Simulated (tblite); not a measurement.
## C₂H₅GaOS: calculation of the molecule and its ions

The run: calculation of the molecule and its ions of C₂H₅GaOS. Method and program: GFN1-xTB, R-SCC, ALPB solvent furane (tblite 0.8.0).

The geometry comes from this level: GFN2-xTB.

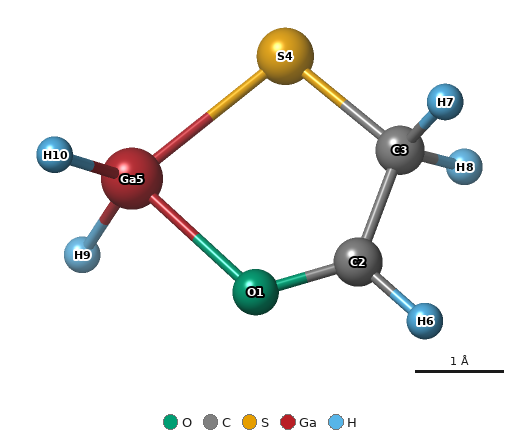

*The input geometry (ball-and-stick view, seen at a tilt; atoms are numbered from 1 in the order of the input). Sticks mark near contacts.*

**Input file (script.py)**
```python
import json
import numpy as np
from tblite.interface import Calculator

symbols = ["O", "C", "C", "S", "Ga", "H", "H", "H", "H", "H"]
numbers = np.array([8, 6, 6, 16, 31, 1, 1, 1, 1, 1])
positions = np.array([
    [0.171520, 0.794150, 0.997250],
    [0.380520, -0.408380, 1.057830],
    [0.198220, -1.338250, -0.065560],
    [-0.396520, -0.555580, -1.608990],
    [-0.499670, 1.584070, -0.807630],
    [0.730860, -0.846290, 2.005310],
    [1.148760, -1.835040, -0.278440],
    [-0.510640, -2.119630, 0.220260],
    [-1.873430, 2.157870, -0.375880],
    [0.650390, 2.567080, -1.144150],
]) / 0.52917721  # angstrom to bohr

def run(charge, uhf):
    xtb = Calculator("GFN1-xTB", numbers, positions, charge=charge, uhf=uhf)
    xtb.set("verbosity", 0)
    xtb.add("alpb-solvation", "furane")
    return xtb.singlepoint()

states = [[0, 0], [1, 1], [-1, 1]]  # charge, unpaired electrons
runs = [run(q, n) for q, n in states]
e = np.array([x.get('energy') for x in runs])
for (q, n), x in zip(states, e):
    print(f"charge {q:+d}, {n} unpaired: E = {x:.8f} Eh, relative {(x - e[0]) * 2625.4996:.4f} kJ/mol")
ip, ea = (e[1] - e[0]) * 27.211386, (e[0] - e[2]) * 27.211386
print(f"vertical IP {ip:.4f} eV, vertical EA {ea:.4f} eV (differences of total energies, no empirical shift)")
print(f"chemical potential {-(ip + ea) / 2:.4f} eV, hardness {ip - ea:.4f} eV")
q0, qp, qm = (x.get("charges") for x in runs)
print("condensed Fukui functions   f-      f+")
for i, s in enumerate(symbols):
    print(f"{s:<2}{i + 1:<3} {qp[i] - q0[i]:24.4f} {q0[i] - qm[i]:7.4f}")
out = {k: np.asarray(runs[0].get(k)).tolist() for k in ("energy", "gradient", "charges", "dipole", "orbital-energies", "orbital-occupations")}
out.update(symbols=symbols, positions=(positions * 0.529177210903).tolist(), state_energies=e.tolist(), state_charges=[x.get("charges").tolist() for x in runs])
json.dump(out, open("results.json", "w"))
```

Run on 1 thread of Intel Xeon (Granite Rapids), 64 GiB of memory available, shared host.

Run as:
```bash
python script.py
```

**What the program printed**
```
charge +0, 0 unpaired: E = -16.68913113 Eh, relative 0.0000 kJ/mol
charge +1, 1 unpaired: E = -16.23667696 Eh, relative 1187.9182 kJ/mol
charge -1, 1 unpaired: E = -16.92807812 Eh, relative -627.3552 kJ/mol
vertical IP 12.3119 eV, vertical EA 6.5021 eV (differences of total energies, no empirical shift)
chemical potential -9.4070 eV, hardness 5.8098 eV
condensed Fukui functions   f-      f+
O 1                     0.0097  0.1307
C 2                     0.0138  0.2786
C 3                     0.0233 -0.0313
S 4                     0.2181  0.0368
Ga5                     0.2642  0.2398
H 6                     0.0552  0.1180
H 7                     0.0646  0.0962
H 8                     0.0645  0.0955
H 9                     0.1434  0.0178
H 10                    0.1432  0.0178
```

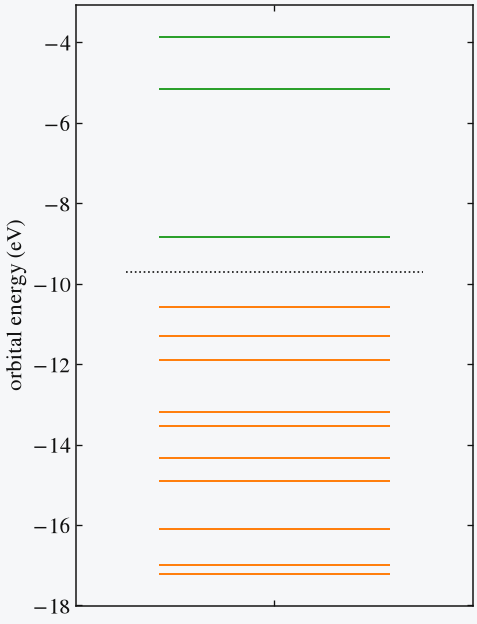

*Orbital energies near the frontier; the dotted line parts filled from empty levels, and levels within 0.02 eV of each other stand side by side.*

Highest filled −10.58 eV, lowest empty −8.84 eV, 1.74 eV apart.

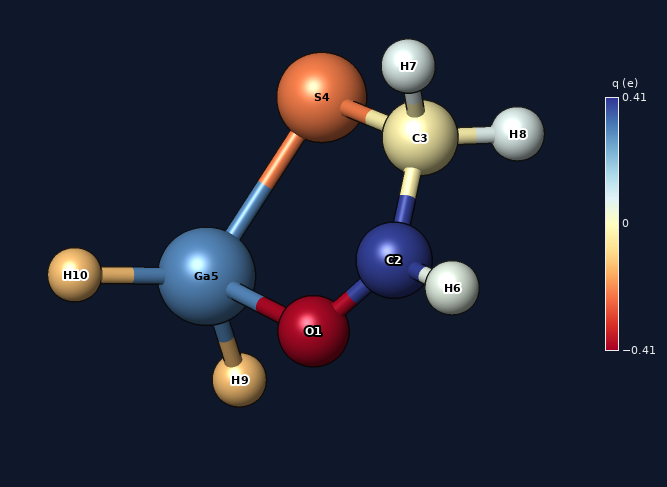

*Mulliken charges, as the colour of each atom (ball-and-stick view, seen at a tilt; atoms are numbered from 1 in the order of the input).*

By element: O −0.39, C −0.03 to +0.39, S −0.22, Ga +0.30 and H −0.13 to +0.07 e.

**Results in brief**

```csv
quantity,value
outcome,converged
total energy,−16.689131 hartree
basis functions,40
largest force,0.558 eV/Å
HOMO,−10.58 eV
LUMO,−8.84 eV
dipole moment,5.89 D
peak memory,0.11 GiB
```

Time and hardware: the tblite run behind this (10 atoms in its input) took 0.1 s of wall time on one thread of Intel Xeon 6975P-C (Granite Rapids). The machine was shared with other jobs.
